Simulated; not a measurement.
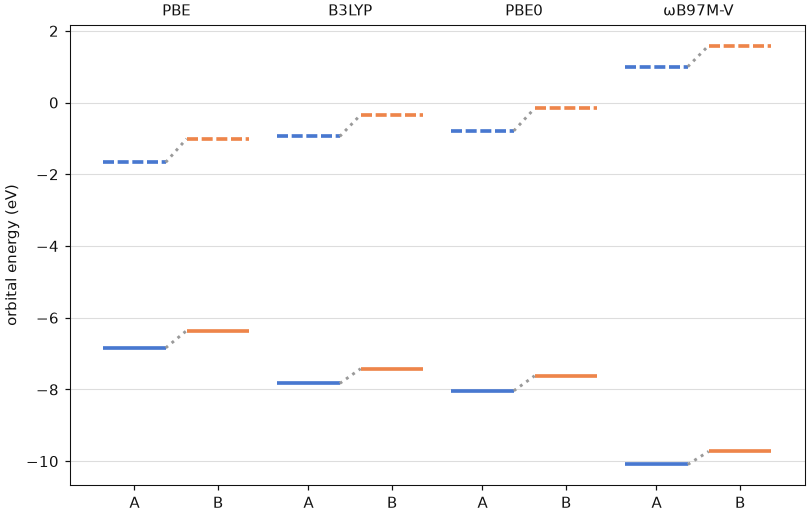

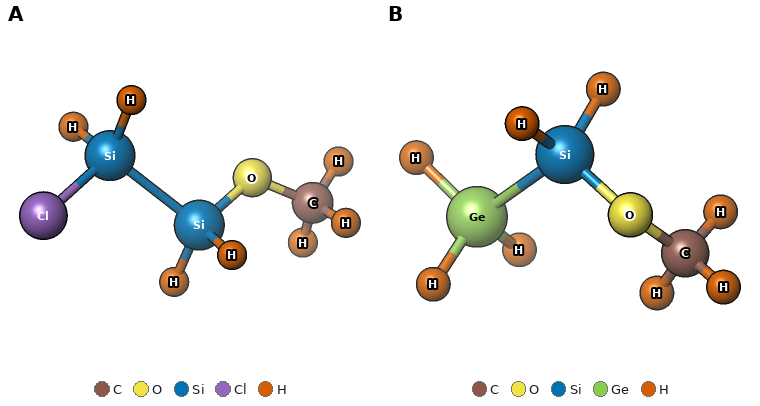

One change: A, CH₇ClOSi₂ (SMILES CO[SiH2][SiH2]Cl), becomes B, CH₈GeOSi (SMILES CO[SiH2][GeH3]). SiH₂Cl (bound through Si) on Si is replaced by GeH₃. HOMO (solid) and LUMO (dashed) computed in def2-TZVPP at PBE0-D4/def2-TZVP geometries, both minima by their frequencies, gas phase. Empty levels above zero depend strongly on the basis.

> What does the change do to HOMO and LUMO?

PBE: the HOMO rises by 0.48 eV, the LUMO rises by 0.66 eV, and the separation goes from 5.17 to 5.35 eV. B3LYP: the HOMO rises by 0.41 eV, the LUMO rises by 0.60 eV, and the separation goes from 6.89 to 7.08 eV. PBE0: the HOMO rises by 0.42 eV, the LUMO rises by 0.63 eV, and the separation goes from 7.25 to 7.46 eV. ωB97M-V: the HOMO rises by 0.37 eV, the LUMO rises by 0.59 eV, and the separation goes from 11.09 to 11.32 eV.

> Do the functionals agree on the effect?

They agree on the direction for both levels; the HOMO shift lies between 0.37 and 0.48 eV and the LUMO shift between 0.59 and 0.66 eV, while the separations themselves differ by up to 6.0 eV between functionals.

Known limits of this run: one conformer of each flexible molecule.
